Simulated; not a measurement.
**Geometry relaxation, with input and output: TiCl$_{4}$**

System: TiCl$_{4}$, SMILES [Cl][Ti]([Cl])([Cl])[Cl].
Method: HF/3-21G, RHF.

The geometry comes from this level: PBE0-D4/def2-TZVP. Figures and captions count atoms from 1; the log counts them from 0 in places.

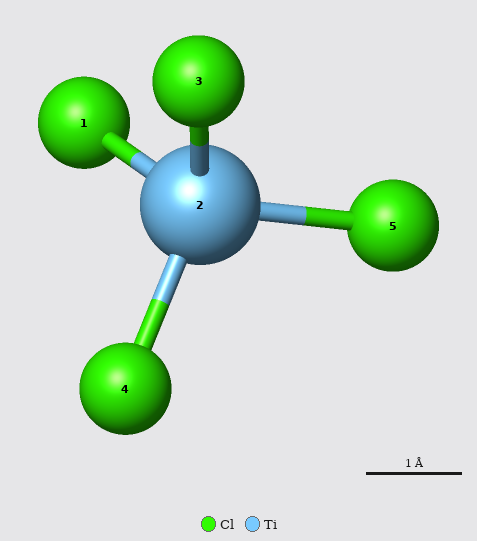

Fig. 1: The starting structure (ball-and-stick view, seen at a tilt; atoms are numbered from 1 in the order of the input). Sticks mark near contacts.

## The input
```yaml
crystal:
  periodic: [false, false, false]
  atoms:
    - symbol: Cl
      position_ang: [-1.024380, -0.069130, 1.902540]
    - symbol: Ti
      position_ang: [-0.000000, 0.000000, 0.000000]
    - symbol: Cl
      position_ang: [1.750310, -1.266570, 0.077530]
    - symbol: Cl
      position_ang: [-1.326110, -0.697940, -1.558240]
    - symbol: Cl
      position_ang: [0.600180, 2.033630, -0.421830]
basis:
  gaussian: {orbitals: 3-21G.json}
hamiltonian: {xc: hf}
relax: {f_tol: 0.002}
output: {orbitals: {seedname: orbitals}}
```

Run on 1 thread of Arm Neoverse V2, 24 GiB of memory available, shared host.

Launched with:
```bash
dft run molecule.yaml --threads 1 --pin off --max-ram 3480MiB --events-out events.jsonl --progress --plain --runs-dir runs
```

## The program's output
```
The last accepted step is kept in runs//last_step.txt (removed where the run ends without a failure and the disk answers)
Functional definition: HF
  name "HF"
  exchange = exact_x
  correlation = 0
958 factors; integrals over basis functions are off by at most 1.0e-4 eV
mean field evaluation 1: about -72746.1446 eV, gradient 4.7e1 eV
mean field evaluation 2: about -72746.1475 eV, gradient 4.7e1 eV
mean field evaluation 4: about -72754.6983 eV, gradient 2.4e1 eV
mean field evaluation 8: about -72756.2671 eV, gradient 2.2e-1 eV
mean field -72756.26800349 eV, -2673.7435331585 hartree, gradient 9.5e-6 eV, S^2 0.000000; 0 other end points of the search recorded, 0 dependent functions left out
the calculation of the forces begins
reference -72756.26800349 eV, -2673.7435331585 hartree; 45, 45 occupied and 36, 36 virtual orbitals, 958 factors
relax step   1: F+E_penalty+E_count = -72756.26800349 eV  Δ(F+E_penalty+E_count) = +0.000e0 eV  max|allowed force component| = 4.681e-1 eV/Å  Δτ_max = 0.0000 Å  (31 SCF iters, accepted)
these checks for a lower state are left out or cut short: starts, cluster_reference, orbital_swaps, neighbouring_geometries, increment
958 factors; integrals over basis functions are off by at most 1.0e-4 eV
mean field evaluation 16: about -72756.2910 eV, gradient 4.6e-2 eV
mean field -72756.29101138 eV, -2673.7443786829 hartree, gradient 6.9e-5 eV, S^2 0.000000; 0 other end points of the search recorded, 0 dependent functions left out
the calculation of the forces begins
reference -72756.29101138 eV, -2673.7443786829 hartree; 45, 45 occupied and 36, 36 virtual orbitals, 958 factors
relax step   2: F+E_penalty+E_count = -72756.29101138 eV  Δ(F+E_penalty+E_count) = -2.301e-2 eV  max|allowed force component| = 4.706e-2 eV/Å  Δτ_max = 0.0263 Å  (26 SCF iters, accepted)
these checks for a lower state are left out or cut short: starts, cluster_reference, orbital_swaps, neighbouring_geometries, increment
958 factors; integrals over basis functions are off by at most 1.0e-4 eV
mean field -72756.29126207 eV, -2673.7443878956 hartree, gradient 6.6e-5 eV, S^2 0.000000; 0 other end points of the search recorded, 0 dependent functions left out
the calculation of the forces begins
reference -72756.29126207 eV, -2673.7443878956 hartree; 45, 45 occupied and 36, 36 virtual orbitals, 958 factors
relax step   3: F+E_penalty+E_count = -72756.29126207 eV  Δ(F+E_penalty+E_count) = -2.507e-4 eV  max|allowed force component| = 1.284e-3 eV/Å  Δτ_max = 0.0025 Å  (27 SCF iters, accepted)
958 factors; integrals over basis functions are off by at most 1.0e-4 eV
mean field evaluation 32: about -72756.2628 eV, gradient 2.1e0 eV
```

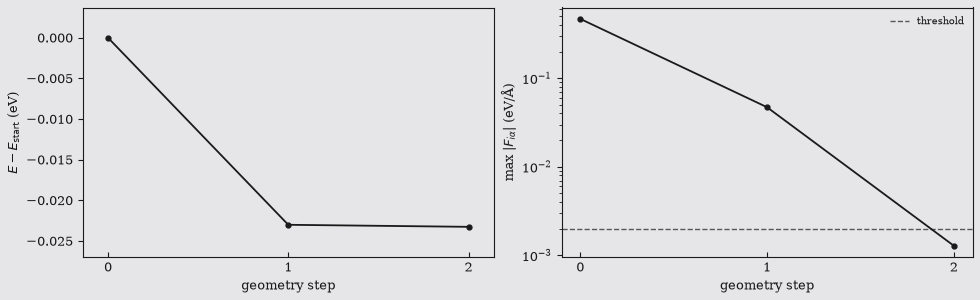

Fig. 2: Progress of the relaxation, step by step (the first geometry is step 0 here and step 1 in the log).

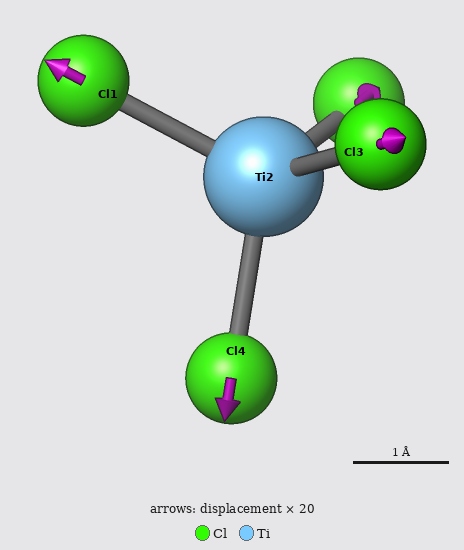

Fig. 3: The starting structure with the displacements as pink arrows, magnified 20 times (ball-and-stick view, seen at a tilt). The two geometries are laid on each other by the best rigid fit. After 2 geometry steps the energy has fallen by 0.023 eV. The largest force component goes from 0.47 to 0.0013 eV/Å. The largest moves after the best rigid fit, 0.024 Å, are those of Cl1, Cl3, Cl4 and Cl5. Ti stays in place. Among the contacts that change: Cl1–Ti2 2.162 → 2.186 Å. (Atoms are counted from 1 in the order of the input.)

```
mean field -72756.29126207 eV, -2673.7443878956 hartree, gradient 6.6e-5 eV, S^2 0.000000; 1 other end points of the search recorded, 0 dependent functions left out
the calculation of the forces begins
reference -72756.29126207 eV, -2673.7443878956 hartree; 45, 45 occupied and 36, 36 virtual orbitals, 958 factors
Total energy: -72756.29126207 eV, -2673.7443878956 hartree
Atom 0 at    -1.035676    -0.069891     1.923517 Å, force     0.000646     0.000044    -0.001200 eV/Å
Atom 1 at     0.000000    -0.000001     0.000001 Å, force    -0.000001     0.000001    -0.000002 eV/Å
Atom 2 at     1.769609    -1.280535     0.078383 Å, force    -0.001104     0.000799    -0.000049 eV/Å
Atom 3 at    -1.340729    -0.705633    -1.575419 Å, force     0.000838     0.000441     0.000984 eV/Å
Atom 4 at     0.606796     2.056049    -0.426481 Å, force    -0.000379    -0.001284     0.000266 eV/Å
Dipole moment:     0.000000    -0.000000     0.000000 e Å
```

## Trajectory as extended XYZ (Å, eV, eV/Å), 3 frames, from step=1 to step=3
```
5
Properties=species:S:1:pos:R:3:forces:R:3 step=1 energy=-72756.26800
Cl   -1.0244   -0.0691    1.9025   -0.2358  -0.0159   0.4379
Ti    0.0000    0.0000    0.0000    0.0000   0.0000   0.0000
Cl    1.7503   -1.2666    0.0775    0.4029  -0.2915   0.0178
Cl   -1.3261   -0.6979   -1.5582   -0.3052  -0.1606  -0.3586
Cl    0.6002    2.0336   -0.4218    0.1381   0.4681  -0.0971
5
Properties=species:S:1:pos:R:3:forces:R:3 step=2 energy=-72756.29101
Cl   -1.0368   -0.0700    1.9257    0.0237   0.0016  -0.0440
Ti    0.0000    0.0000    0.0000    0.0000   0.0000   0.0000
Cl    1.7716   -1.2820    0.0785   -0.0405   0.0293  -0.0018
Cl   -1.3422   -0.7064   -1.5772    0.0307   0.0162   0.0361
Cl    0.6075    2.0584   -0.4270   -0.0139  -0.0471   0.0098
5
Properties=species:S:1:pos:R:3:forces:R:3 step=3 energy=-72756.29126
Cl   -1.0357   -0.0699    1.9235    0.0006   0.0000  -0.0012
Ti    0.0000    0.0000    0.0000    0.0000   0.0000   0.0000
Cl    1.7696   -1.2805    0.0784   -0.0011   0.0008   0.0000
Cl   -1.3407   -0.7056   -1.5754    0.0008   0.0004   0.0010
Cl    0.6068    2.0560   -0.4265   -0.0004  -0.0013   0.0003
```

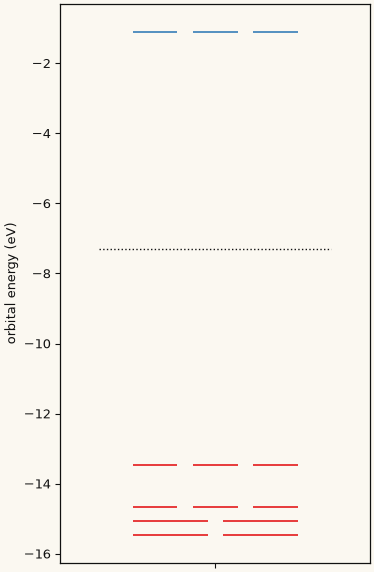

Fig. 4: Orbital energies near the frontier; the dotted line parts filled from empty levels, and levels within 0.02 eV of each other stand side by side. Highest filled −13.48 eV, lowest empty −1.10 eV, 12.38 eV apart.

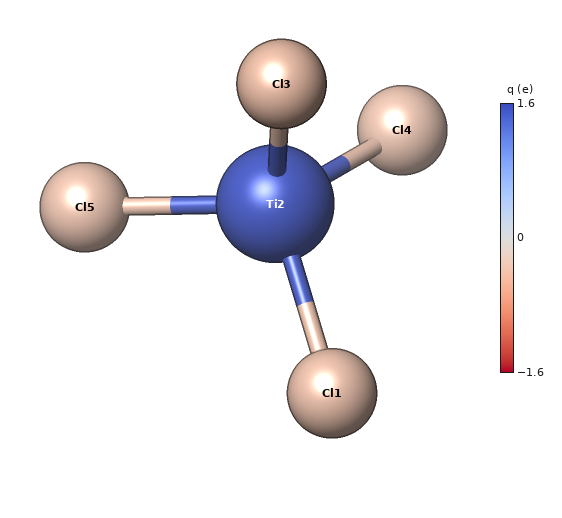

Fig. 5: Mulliken charges, as the colour of each atom (ball-and-stick view, seen at a tilt; atoms are numbered from 1 in the order of the input; Mulliken charges depend strongly on the basis). By element: Cl −0.38 and Ti +1.51 e.

## Key numbers

```csv
quantity,value
outcome,converged
total energy,−2673.744388 hartree
basis functions,81
largest force,0.001 eV/Å
SCF solution under orbital rotations,stable
HOMO,−13.48 eV
LUMO,−1.10 eV
dipole moment,0.00 D
wall time,7.8 s
peak memory,0.19 GiB
```
